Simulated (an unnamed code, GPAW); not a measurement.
**Work function of a 11-layer slab of Sr(110) at several levels**

How far do functional and basis move the work function of a 11-layer slab of Sr(110)?

Method: unnamed-code plane waves; slab in vacuum with a dipole correction, relaxation; PAW set soft_1, in the first sound run; inputs show where later runs differ, in GPAW 26.7.0 and the unnamed code.

### 1. The starting structure

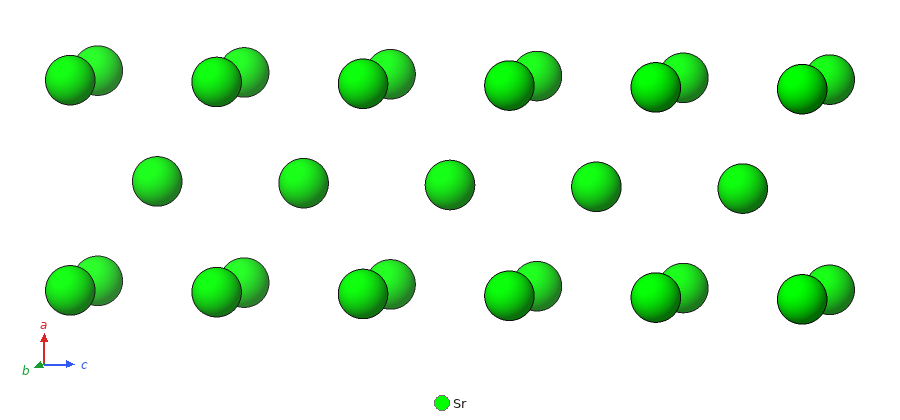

The cell as given, from the side, with the c axis across the page (strontium green). Some periodic images of atoms are drawn too.

The cell holds 11 atoms: 11 Sr. Its edges and angles: a = 6.080 Å, b = 4.299 Å, c = 37.496 Å, α = 90.0°, β = 90.0°, γ = 90.0°. Vacuum lies along c.

### 2. Relaxing the atoms

Forces are removed first; all later runs use this geometry. The lowest 5 atoms are held at bulk positions and keep their forces.

Contents of input.yaml:

```yaml
crystal:
  lattice:
    - [6.08, 0.0, 0.0]
    - [0.0, 4.2992092296, 0.0]
    - [0.0, 0.0, 37.4960461481]
  atoms:
    - { symbol: Sr, position: [0.0, 0.0, 0.2133558287] }
    - { symbol: Sr, position: [0.5, 0.5, 0.270684663] }
    - { symbol: Sr, position: [0.0, 0.0, 0.3280134972] }
    - { symbol: Sr, position: [0.5, 0.5, 0.3853423315] }
    - { symbol: Sr, position: [0.0, 0.0, 0.4426711657] }
    - { symbol: Sr, position: [0.5, 0.5, 0.5] }
    - { symbol: Sr, position: [0.0, 0.0, 0.5573288343] }
    - { symbol: Sr, position: [0.5, 0.5, 0.6146576685] }
    - { symbol: Sr, position: [0.0, 0.0, 0.6719865028] }
    - { symbol: Sr, position: [0.5, 0.5, 0.729315337] }
    - { symbol: Sr, position: [0.0, 0.0, 0.7866441713] }
kpoints:
  mp_grid: { grid: [5, 7, 1] }
hamiltonian:
  xc: pbe
  pseudopotentials: { kind: paw, paw: { folder: soft_1 } }
scf:
  occupations: { method: fermi_dirac, width: 0.1 }
efield:
  axis: 3
  dipole_correction: true
  ramp_width: 0.05
relax:
  f_tol: 0.02
  max_steps: 60
  constraints: [{ sites: [0, 1, 2, 3, 4] }]
output:
  write_potential: true
  write_density: true
  volumetric_format: npy
```

The run is started by

```
> dft run input.yaml --threads 4 --pin off --max-ram 8192MiB --backend cpu --events-out ev --progress --plain --runs-dir out
```

Numbers of over 12 decimals in the logs are rounded to 6 here.

The log of the run:

```text
Engine: dft, aarch64-unknown-linux-gnu
Pseudopotentials: kind: paw
Pseudopotential: Sr, paw, valence charge 10, recommended cutoff 420 eV (normal), soft_1/Sr.paw
Functional definition: PBE
  parameter kappa = 0.804
  parameter beta = 0.066725
  exchange = pbe_x(kappa = kappa, mu = beta*pi^2/3)
  correlation = pbe_c(beta = beta)
Crystal: 11 atoms, lattice volume = 980.116 Å³
Basis set: ecut = 420 eV, 19183 PW (Γ), exchange–correlation on 90×60×512 points (8 copies of the dense FFT grid, shifted against one another)
Bands: 66, of which v1, the nominal top of the filled ones, is band 55 counted from 1 (54 counted from 0)
Symmetry: 4 space group operations
k-points: 12 of 35
Non-local potential: Sr, projectors of the file, l = 0: 3, l = 1: 2, l = 2: 2
PAW form: soft (Blöchl's): semilocal exchange-correlation on the pseudo side does not see the compensation charge
PAW one-centre angular grid: Sr, 110 points (default); XC on 64 Gauss nodes
Initial density: superposition of atomic densities (neutral atoms: chi_scale 0, normalization atom)
Initial wavefunctions: pseudopotential atomic-orbital guess
Functional: x = pbe(κ = 0.804, μ = 0.219515), c = pbe(β = 0.066725)
SCF iter   1: F=—  HF=-38986.526869 eV  |F-HF|=—  |Δ(HF+E_count)|=         —  Δρ=6.37e-3  dr2=2.26e1  ethr=3.10e-3  p=0.000 e·Å  D=1.17e-14 V/Å  ΔV_dip=-0.00 eV  dr2_dipole=3.81e-9  V_vac-E_F(+/−)=4.38/4.38 eV  ⟨swp⟩=17.2  Hψ=12210  notcnv=0
efield: sawtooth ramp at fractional position 0.9750 (placed from the atoms, in the widest stretch of the axis that holds none; the zero of the levels goes with the place), width 0.0500; the density the first Hamiltonian is built on has a dipole p = 0.000 e·Å; the dipole correction subtracts the counter field D = 1.17e-14 V/Å, which shifts the + side's vacuum level by -0.00 eV against the − side's; the planar-averaged density in the ramp window peaks in size at 3.6e-8 e/Å³
automatic band count: the SCF goes on with 77 bands, as 66 were too few: the levels above may hold too much charge
preconditioner: auto → LDOS  [metal: Δε(μ)=0.070 eV  Ē_g=2.303 eV  σ=0.100 eV  W_gap=0.17  n_scr=118 (ndim 8)  ℏωp=5.6 eV  f_vac=0.313  D(μ)=14.95/eV (n_scr^D=66)  β→1.0]
SCF iter   2: F=—  HF=-38985.823316 eV  |F-HF|=—  |Δ(HF+E_count)|=   7.04e-1  Δρ=4.01e-3  dr2=8.11e0  ethr=3.10e-3  p=-0.000 e·Å  D=-3.46e-6 V/Å  ΔV_dip=0.00 eV  dr2_dipole=6.07e-8  V_vac-E_F(+/−)=1.90/1.90 eV  ⟨swp⟩=10.8  Hψ=3021  notcnv=0
SCF iter   3: F=—  HF=-38985.601954 eV  |F-HF|=—  |Δ(HF+E_count)|=   2.21e-1  Δρ=1.30e-3  dr2=5.56e-1  ethr=3.10e-3  p=-0.000 e·Å  D=-2.86e-6 V/Å  ΔV_dip=0.00 eV  dr2_dipole=2.50e-9  V_vac-E_F(+/−)=2.87/2.87 eV  ⟨swp⟩=6.7  Hψ=1639  notcnv=0
SCF iter   4: F=—  HF=-38985.588052 eV  |F-HF|=—  |Δ(HF+E_count)|=   1.39e-2  Δρ=3.74e-4  dr2=2.80e-2  ethr=5.05e-4  p=-0.000 e·Å  D=-5.85e-5 V/Å  ΔV_dip=0.00 eV  dr2_dipole=4.45e-6  V_vac-E_F(+/−)=2.50/2.50 eV  ⟨swp⟩=6.6  Hψ=1704  notcnv=0
SCF iter   5: F=—  HF=-38985.588150 eV  |F-HF|=—  |Δ(HF+E_count)|=   9.79e-5  Δρ=1.46e-4  dr2=4.92e-3  ethr=2.54e-5  p=-0.000 e·Å  D=-1.22e-5 V/Å  ΔV_dip=0.00 eV  dr2_dipole=9.61e-9  V_vac-E_F(+/−)=2.54/2.54 eV  ⟨swp⟩=2.1  Hψ=1068  notcnv=0
SCF iter   6: F=—  HF=-38985.587573 eV  |F-HF|=—  |Δ(HF+E_count)|=   5.77e-4  Δρ=4.86e-5  dr2=5.30e-4  ethr=4.47e-6  p=-0.000 e·Å  D=-1.05e-5 V/Å  ΔV_dip=0.00 eV  dr2_dipole=7.85e-10  V_vac-E_F(+/−)=2.57/2.57 eV  ⟨swp⟩=2.0  Hψ=1016  notcnv=0
SCF iter   7: F=—  HF=-38985.587586 eV  |F-HF|=—  |Δ(HF+E_count)|=   1.29e-5  Δρ=1.64e-5  dr2=3.34e-5  ethr=4.81e-7  p=-0.000 e·Å  D=-2.68e-6 V/Å  ΔV_dip=0.00 eV  dr2_dipole=9.15e-9  V_vac-E_F(+/−)=2.59/2.59 eV  ⟨swp⟩=2.2  Hψ=1294  notcnv=0
SCF iter   8: F=—  HF=-38985.587588 eV  |F-HF|=—  |Δ(HF+E_count)|=   2.15e-6  Δρ=5.90e-6  dr2=1.56e-5  ethr=9.09e-9  p=-0.000 e·Å  D=-1.03e-6 V/Å  ΔV_dip=0.00 eV  dr2_dipole=7.00e-12  V_vac-E_F(+/−)=2.59/2.59 eV  ⟨swp⟩=16.5  Hψ=10296  notcnv=0
SCF iter   9: F=-38985.587586 eV  HF=-38985.587588 eV  |F-HF|=1.36e-6  |Δ(HF+E_count)|=   3.43e-7  Δρ=2.36e-6  dr2=1.46e-6  ethr=9.09e-9  p=0.000 e·Å  D=8.49e-8 V/Å  ΔV_dip=-0.00 eV  dr2_dipole=9.51e-11  V_vac-E_F(+/−)=2.59/2.59 eV  ⟨swp⟩=13.9  Hψ=7711  notcnv=0
SCF 1 converged in 9 iterations: F = -38985.587586 eV  dr2 = 1.46e-6
  greatest PAW one-centre occupation: 0.988 electrons in one spin orbital (limit 2), on the Sr atom at site 10 (counted from 0), in its partial waves of l = 0
relax step   1: F+E_penalty+E_count = -38985.58758626 eV  Δ(F+E_penalty+E_count) = +0.000e0 eV  max|allowed force component| = 7.038e-2 eV/Å  Δτ_max = 0.0000 Å  (9 SCF iters, dr2 threshold 1.00e-5 eV, accepted)
Bands: 77, of which v1, the nominal top of the filled ones, is band 55 counted from 1 (54 counted from 0)
Initial density: handed on by an earlier stage of this run
Initial wavefunctions: those handed on with the density
iter 1 solved again at ethr=4.53e-5 eV; its pass at ethr=3.10e-3 eV (dr2=4.99e-2 eV) is discarded
SCF iter   1: F=—  HF=-38985.591942 eV  |F-HF|=—  |Δ(HF+E_count)|=         —  Δρ=3.36e-4  dr2=1.76e-2  ethr=4.53e-5  p=0.000 e·Å  D=8.60e-8 V/Å  ΔV_dip=-0.00 eV  dr2_dipole=8.80e-5  V_vac-E_F(+/−)=2.59/2.60 eV  ⟨swp⟩=2.2  Hψ=2905  notcnv=0
efield: sawtooth ramp at fractional position 0.9750 (handed on by an earlier solve), width 0.0500; the density the first Hamiltonian is built on has a dipole p = 0.000 e·Å; the dipole correction subtracts the counter field D = 8.60e-8 V/Å, which shifts the + side's vacuum level by -0.00 eV against the − side's; the planar-averaged density in the ramp window peaks in size at 6.1e-6 e/Å³
preconditioner: auto → LDOS  [metal: Δε(μ)=0.026 eV  Ē_g=2.206 eV  σ=0.100 eV  W_gap=0.06  n_scr=118 (ndim 8)  ℏωp=5.6 eV  f_vac=0.320  D(μ)=14.46/eV (n_scr^D=66)  β→1.0]
SCF iter   2: F=—  HF=-38985.591478 eV  |F-HF|=—  |Δ(HF+E_count)|=   4.64e-4  Δρ=8.62e-5  dr2=3.67e-4  ethr=1.60e-5  p=0.003 e·Å  D=4.89e-4 V/Å  ΔV_dip=-0.02 eV  dr2_dipole=2.52e-4  V_vac-E_F(+/−)=2.57/2.59 eV  ⟨swp⟩=1.2  Hψ=927  notcnv=0
SCF iter   3: F=—  HF=-38985.591547 eV  |F-HF|=—  |Δ(HF+E_count)|=   6.82e-5  Δρ=3.66e-5  dr2=5.89e-5  ethr=3.34e-7  p=0.001 e·Å  D=1.60e-4 V/Å  ΔV_dip=-0.01 eV  dr2_dipole=8.52e-6  V_vac-E_F(+/−)=2.59/2.59 eV  ⟨swp⟩=2.8  Hψ=1766  notcnv=0
SCF iter   4: F=—  HF=-38985.590968 eV  |F-HF|=—  |Δ(HF+E_count)|=   5.78e-4  Δρ=2.34e-5  dr2=1.33e-5  ethr=5.36e-8  p=0.000 e·Å  D=6.37e-5 V/Å  ΔV_dip=-0.00 eV  dr2_dipole=9.03e-7  V_vac-E_F(+/−)=2.59/2.59 eV  ⟨swp⟩=2.2  Hψ=1627  notcnv=0
SCF iter   5: F=—  HF=-38985.590967 eV  |F-HF|=—  |Δ(HF+E_count)|=   1.51e-6  Δρ=4.34e-6  dr2=1.24e-6  ethr=1.21e-8  p=0.000 e·Å  D=1.76e-5 V/Å  ΔV_dip=-0.00 eV  dr2_dipole=6.04e-7  V_vac-E_F(+/−)=2.59/2.59 eV  ⟨swp⟩=2.0  Hψ=1529  notcnv=0
SCF iter   6: F=—  HF=-38985.590967 eV  |F-HF|=—  |Δ(HF+E_count)|=   1.71e-7  Δρ=2.48e-6  dr2=1.52e-7  ethr=1.13e-9  p=-0.000 e·Å  D=-1.49e-6 V/Å  ΔV_dip=0.00 eV  dr2_dipole=8.48e-10  V_vac-E_F(+/−)=2.59/2.59 eV  ⟨swp⟩=2.2  Hψ=1558  notcnv=0
SCF iter   7: F=-38985.590967 eV  HF=-38985.590967 eV  |F-HF|=1.70e-9  |Δ(HF+E_count)|=   1.42e-8  Δρ=4.62e-7  dr2=5.94e-9  ethr=9.09e-11  p=-0.000 e·Å  D=-8.90e-6 V/Å  ΔV_dip=0.00 eV  dr2_dipole=5.52e-10  V_vac-E_F(+/−)=2.59/2.59 eV  ⟨swp⟩=12.9  Hψ=7606  notcnv=0
SCF 2 converged in 7 iterations: F = -38985.590967 eV  dr2 = 5.94e-9
relax step   2: F+E_penalty+E_count = -38985.59096709 eV  Δ(F+E_penalty+E_count) = -3.381e-3 eV  max|allowed force component| = 4.944e-2 eV/Å  Δτ_max = 0.0595 Å  (7 SCF iters, accepted)
SCF iter   1: F=—  HF=-38985.587909 eV  |F-HF|=—  |Δ(HF+E_count)|=         —  Δρ=7.84e-4  dr2=3.29e-1  ethr=7.80e-4  p=-0.000 e·Å  D=-8.91e-6 V/Å  ΔV_dip=0.00 eV  dr2_dipole=2.53e-1  V_vac-E_F(+/−)=2.60/2.60 eV  ⟨swp⟩=6.8  Hψ=2704  notcnv=1
efield: sawtooth ramp at fractional position 0.9750 (handed on by an earlier solve), width 0.0500; the density the first Hamiltonian is built on has a dipole p = -0.000 e·Å; the dipole correction subtracts the counter field D = -8.91e-6 V/Å, which shifts the + side's vacuum level by +0.00 eV against the − side's; the planar-averaged density in the ramp window peaks in size at 6.2e-6 e/Å³
preconditioner: auto → LDOS  [metal: Δε(μ)=0.009 eV  Ē_g=2.210 eV  σ=0.100 eV  W_gap=0.02  n_scr=118 (ndim 8)  ℏωp=5.6 eV  f_vac=0.324  D(μ)=14.44/eV (n_scr^D=66)  β→1.0]
SCF iter   2: F=—  HF=-38985.597317 eV  |F-HF|=—  |Δ(HF+E_count)|=   9.41e-3  Δρ=4.90e-4  dr2=3.45e-1  ethr=2.99e-4  p=0.011 e·Å  D=1.96e-3 V/Å  ΔV_dip=-0.07 eV  dr2_dipole=3.55e-1  V_vac-E_F(+/−)=2.54/2.61 eV  ⟨swp⟩=2.8  Hψ=1102  notcnv=0
SCF iter   3: F=—  HF=-38985.594440 eV  |F-HF|=—  |Δ(HF+E_count)|=   2.88e-3  Δρ=2.13e-4  dr2=5.50e-2  ethr=2.99e-4  p=0.004 e·Å  D=7.97e-4 V/Å  ΔV_dip=-0.03 eV  dr2_dipole=5.47e-2  V_vac-E_F(+/−)=2.57/2.60 eV  ⟨swp⟩=1.0  Hψ=936  notcnv=0
SCF iter   4: F=—  HF=-38985.594283 eV  |F-HF|=—  |Δ(HF+E_count)|=   1.58e-4  Δρ=1.07e-4  dr2=1.56e-2  ethr=5.00e-5  p=-0.001 e·Å  D=-1.17e-4 V/Å  ΔV_dip=0.00 eV  dr2_dipole=1.52e-2  V_vac-E_F(+/−)=2.59/2.59 eV  ⟨swp⟩=1.0  Hψ=924  notcnv=0
SCF iter   5: F=—  HF=-38985.594223 eV  |F-HF|=—  |Δ(HF+E_count)|=   5.98e-5  Δρ=5.26e-5  dr2=4.20e-3  ethr=1.42e-5  p=-0.000 e·Å  D=-6.96e-5 V/Å  ΔV_dip=0.00 eV  dr2_dipole=4.10e-3  V_vac-E_F(+/−)=2.59/2.59 eV  ⟨swp⟩=1.0  Hψ=924  notcnv=0
SCF iter   6: F=—  HF=-38985.594198 eV  |F-HF|=—  |Δ(HF+E_count)|=   2.46e-5  Δρ=1.04e-5  dr2=3.24e-5  ethr=3.82e-6  p=-0.000 e·Å  D=-4.09e-5 V/Å  ΔV_dip=0.00 eV  dr2_dipole=2.81e-5  V_vac-E_F(+/−)=2.59/2.59 eV  ⟨swp⟩=1.0  Hψ=924  notcnv=0
SCF iter   7: F=—  HF=-38985.593651 eV  |F-HF|=—  |Δ(HF+E_count)|=   5.47e-4  Δρ=3.50e-6  dr2=4.72e-6  ethr=2.95e-8  p=-0.000 e·Å  D=-6.37e-5 V/Å  ΔV_dip=0.00 eV  dr2_dipole=3.87e-6  V_vac-E_F(+/−)=2.59/2.59 eV  ⟨swp⟩=2.4  Hψ=1190  notcnv=0
SCF iter   8: F=—  HF=-38985.593651 eV  |F-HF|=—  |Δ(HF+E_count)|=   1.04e-7  Δρ=1.85e-6  dr2=2.76e-6  ethr=4.29e-9  p=-0.000 e·Å  D=-6.39e-5 V/Å  ΔV_dip=0.00 eV  dr2_dipole=2.85e-6  V_vac-E_F(+/−)=2.59/2.59 eV  ⟨swp⟩=1.7  Hψ=1013  notcnv=0
SCF iter   9: F=—  HF=-38985.593651 eV  |F-HF|=—  |Δ(HF+E_count)|=   1.71e-8  Δρ=4.34e-7  dr2=1.06e-7  ethr=2.50e-9  p=-0.000 e·Å  D=-6.22e-5 V/Å  ΔV_dip=0.00 eV  dr2_dipole=1.02e-7  V_vac-E_F(+/−)=2.59/2.59 eV  ⟨swp⟩=1.0  Hψ=924  notcnv=0
SCF iter  10: F=-38985.593651 eV  HF=-38985.593651 eV  |F-HF|=1.48e-9  |Δ(HF+E_count)|=   7.87e-9  Δρ=1.78e-7  dr2=1.56e-9  ethr=9.09e-11  p=-0.000 e·Å  D=-6.26e-5 V/Å  ΔV_dip=0.00 eV  dr2_dipole=4.94e-10  V_vac-E_F(+/−)=2.59/2.59 eV  ⟨swp⟩=13.0  Hψ=7416  notcnv=0
SCF 3 converged in 10 iterations: F = -38985.593651 eV  dr2 = 1.56e-9
relax step   3: F+E_penalty+E_count = -38985.59365125 eV  Δ(F+E_penalty+E_count) = -2.684e-3 eV  max|allowed force component| = 6.085e-3 eV/Å  Δτ_max = 0.1331 Å  (10 SCF iters, accepted)
NSCF: frozen V_eff on 12 k-points
the band table was solved once a step of the walk had ended and its energy, with any forces and stress, was formed, with the checks that follow a solve (5451 applications of the Hamiltonian). They found nothing against the state; the energy, forces and stress were not computed again (output.eigenvalues in the input reference)
WARN: The output density's exchange-correlation potential varies sharply where the density is thin. Do not read a vacuum level from v_tot or v_xc, or from such a field of the output density. On a cell that repeats whose density bears no net charge and no dipole along the vacuum's axis use v_es (v_loc + v_h of the components); under efield.dipole_correction with no amplitude use v_es + v_field, which holds any externa [...]
SCF converged after 10 iterations
Free energy (F): -38985.593651 eV
Harris-Foulkes:  -38985.593651 eV  (|F-HF|=1.48e-9)
Internal energy: -38985.109271 eV  (E = F + TS)
E sigma→0 (E₀):  -38985.351461 eV
Entropy (-TS):   -0.484381 eV (-44.035 meV/atom)
Fermi energy:    2.210600 eV
Dipole field:    D = -0.000076 V/Å  (p = -0.000412 e·Å, saw-weighted, corrected)
Work function:   Φ+ = 2.5950 eV   Φ− = 2.5921 eV
Levels:          The Fermi level and band energies are counted from a zero that moves with the ramp; work functions are not
--- Per-component energies (eV) ---
  E_band       = -1823.745964
  E_kinetic    = 2515.098553
  E_local      = -45722.395615  (includes V_loc(G=0)·N_el)
  E_nonlocal   = 2574.447582
  E_hartree    = 20476.537777
  E_xc         = -1903.173111
  E_vxc        = -1677.930410  (∫ρ·V_xc dr)
  E_paw        = -29593.683949  (= ΣΔE_a)
  E_vpaw       = -466.042285  (= ΣTr[D̂ρ^β])
  E_aug_tail   = -0.000157  (compensation charges beyond the density's cutoff)
  E_efield     = 0.000000  (sawtooth field / dipole correction)
  E_vefield    = -0.000409  (∫n·V_field dr)
  E_ewald      = 12668.059649
  E_smearing   = -0.484381  (= −TS)
  E_closure    = 0.000000  (closes the sum)
  Σ components = -38985.593651   (vs F -38985.593651, Δ=0.00e0)
--- Forces (eV/Å), atoms counted from 1 ---
  atom   1  Sr     0.00000000     0.00000000     0.07037288
  atom   2  Sr     0.00000000     0.00000000     0.02029411
  atom   3  Sr     0.00000000     0.00000000    -0.06200587
  atom   4  Sr     0.00000000     0.00000000    -0.00428299
  atom   5  Sr     0.00000000     0.00000000    -0.02589831
  atom   6  Sr     0.00000000     0.00000000    -0.00101073
  atom   7  Sr     0.00000000     0.00000000     0.00265763
  atom   8  Sr     0.00000000     0.00000000     0.00041240
  atom   9  Sr     0.00000000     0.00000000    -0.00539181
  atom  10  Sr     0.00000000     0.00000000    -0.00123206
  atom  11  Sr     0.00000000     0.00000000     0.00608462
  max |Σ_I F_I| component: 1.33e-7 eV/Å
--- Band table (eV; the first three rows and the last of 12) ---
  k-point 0: bands = [... 51 lower, 1.6660, 1.8273, 1.9109, 2.1249, 2.3071, 2.4476, 2.5862, 2.6009, ... 18 higher]
  k-point 1: bands = [... 51 lower, 1.8496, 1.9885, 2.0352, 2.2222, 2.4603, 2.5356, 2.6361, 2.6974, ... 18 higher]
  k-point 2: bands = [... 51 lower, 2.1292, 2.2308, 2.2653, 2.2826, 2.4638, 2.6342, 2.7251, 2.7280, ... 18 higher]
  k-point 11: bands = [... 51 lower, 1.9979, 2.1485, 2.2241, 2.2499, 2.2549, 2.2798, 2.3580, 2.3747, ... 18 higher]
--- Relaxed structure (3 steps of the walk, 3 accepted, 0 SCFs on fresh bases) ---
  F+E_penalty+E_count = -38985.59365125 eV   max|allowed force component| = 6.085e-3 eV/Å
  atoms:
    - { symbol: Sr, position: [0.0, 0.0, 0.213356] }
    - { symbol: Sr, position: [0.500000, 0.500000, 0.270685] }
    - { symbol: Sr, position: [0.0, 0.0, 0.328013] }
    - { symbol: Sr, position: [0.500000, 0.500000, 0.385342] }
    - { symbol: Sr, position: [0.0, 0.0, 0.442671] }
    - { symbol: Sr, position: [0.500000, 0.500000, 0.499270] }
    - { symbol: Sr, position: [0.0, 0.0, 0.556081] }
    - { symbol: Sr, position: [0.500000, 0.500000, 0.612737] }
    - { symbol: Sr, position: [0.0, 0.0, 0.670207] }
    - { symbol: Sr, position: [0.500000, 0.500000, 0.725810] }
    - { symbol: Sr, position: [0.0, 0.0, 0.781509] }
```

Wall time 3.4 min (4 threads of Arm Neoverse N1, shared host); peak memory 1.9 GiB; 13 min of CPU time.

Step by step:

```
step  energy less that of the first step (eV)  largest force component (eV/Å)
   1                                   0.0000                          0.0704
   2                                  -0.0034                          0.0494
   3                                  -0.0061                          0.0061
```

The run keeps the 4 symmetry operations that it works with, so distortions that break them were not tested.

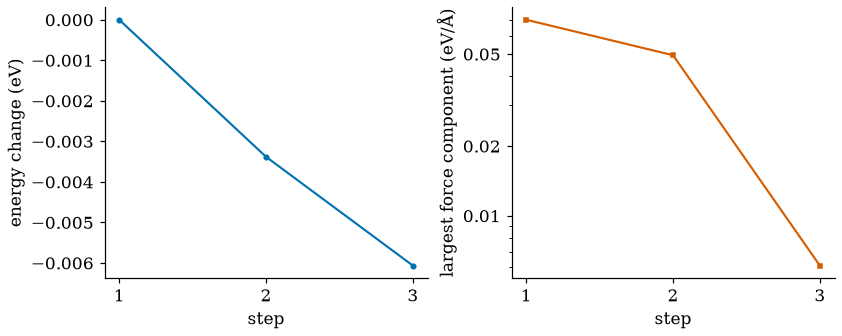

Energy and largest force along the relaxation.

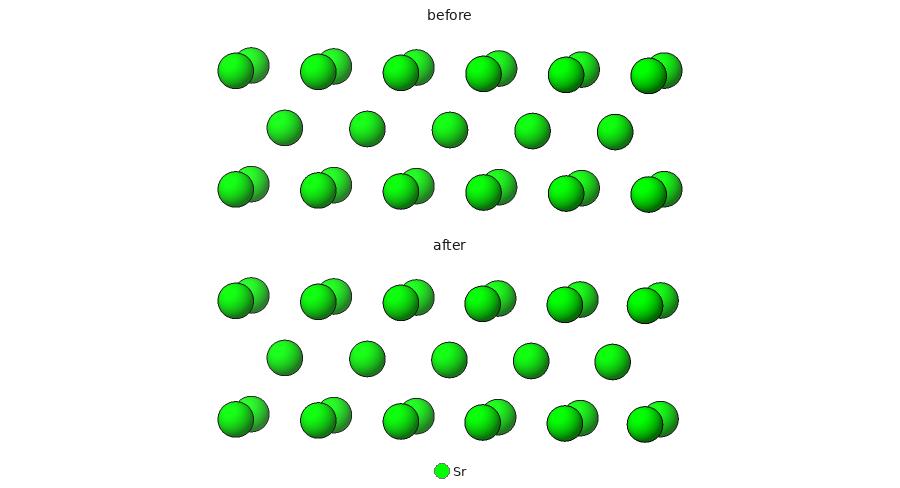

Before and after, at one scale.

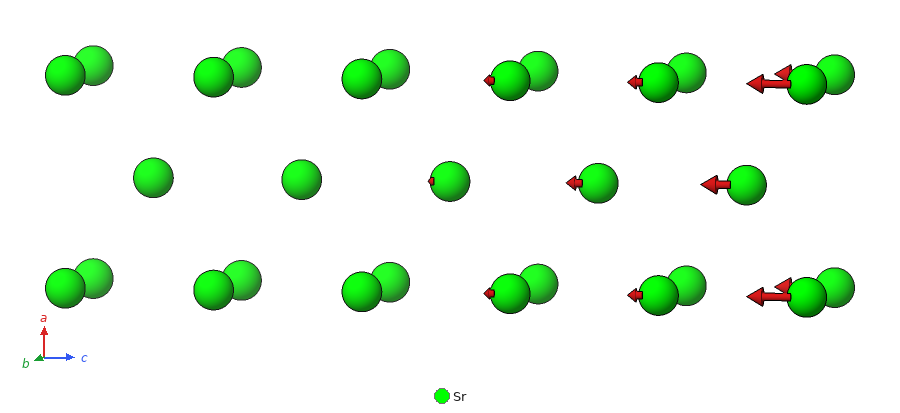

Displacements in the relaxation, exaggerated; the longest in the cell stands for 0.19 Å. Some periodic images of atoms are drawn too.

The atoms that moved most (Å):

```
atom     dx     dy      dz  length
Sr11  0.000  0.000  -0.193   0.193
Sr10  0.000  0.000  -0.131   0.131
 Sr8  0.000  0.000  -0.072   0.072
 Sr9  0.000  0.000  -0.067   0.067
 Sr7  0.000  0.000  -0.047   0.047
 Sr6  0.000  0.000  -0.027   0.027
```

The relaxed structure:

```
Sr
1.0
     6.08000    0.00000    0.00000
     0.00000    4.29921    0.00000
     0.00000    0.00000   37.49605
Sr
11
Cartesian
  0.0000 0.0000 8.0000
  3.0400 2.1496 10.1496
  0.0000 0.0000 12.2992
  3.0400 2.1496 14.4488
  0.0000 0.0000 16.5984
  3.0400 2.1496 18.7207
  0.0000 0.0000 20.8508
  3.0400 2.1496 22.9752
  0.0000 0.0000 25.1301
  3.0400 2.1496 27.2150
  0.0000 0.0000 29.3035
```

This step gave:

| Quantity | Value |
| --- | --- |
| free energy | -38985.5937 eV |
| smearing term TS | 0.4844 eV |
| symmetry operations | 4 |
| upper work function | 2.595 eV |
| lower work function | 2.592 eV |
| dipole along the normal | -4.12e-4 e·Å |
| dipole field | -7.61e-5 V/Å |
| vacuum level above | 4.806 eV |
| vacuum level below | 4.803 eV |

(Part 1 of 4 ends here.)

[Logs are printed without paths, hosts, clocks, repeated set-up lines and the standing remarks that a program may print on its own settings, such as how far it seeks lower states.]

[Hosts, paths, dates, database ids (printed as entryN), source tags and the programs' standing remarks are cut or masked in the printed files.]
